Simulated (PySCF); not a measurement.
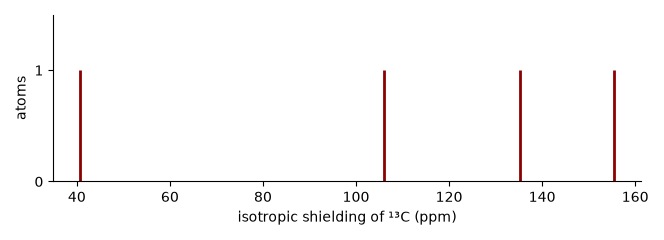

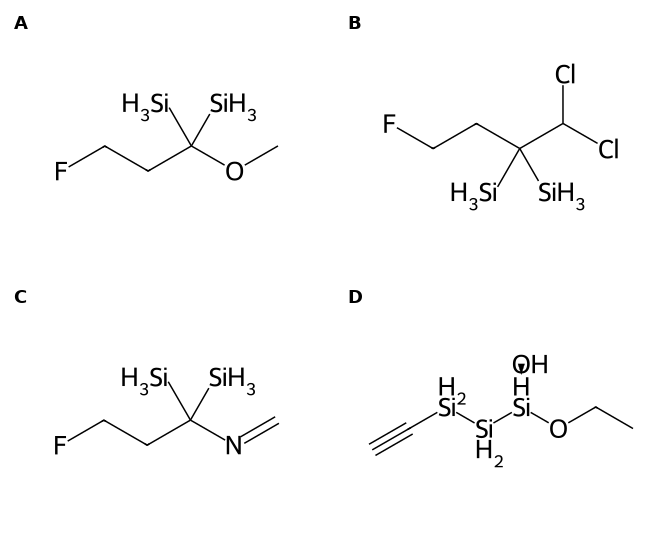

The sticks are computed shieldings of one of the molecules, for one fixed geometry (GFN2-xTB) with near-equal lines merged to their mean. Low shielding means a high chemical shift. Method: GIAO PBE0/pcSseg-1 NMR shielding, non-relativistic, gas phase (PySCF 2.14.0).

> Which molecule gives this pattern?

C, `C=NC([SiH3])([SiH3])CCF`. Its 4 C atoms give lines at 40.6, 106.1, 135.3, 155.5 ppm.

The geometry is semi-empirical. Around Si such bond lengths and angles can be off by a tenth of an ångström or more and by several degrees, and values that hang on the shape move with them.

Cost: 4 timed runs behind this (PBE0/pcSseg-1 NMR shielding; inputs of 20 to 21 atoms) needed 69 s to 1.9 min of wall time each, on one thread of Arm Neoverse N1. The hosts were shared with other jobs.
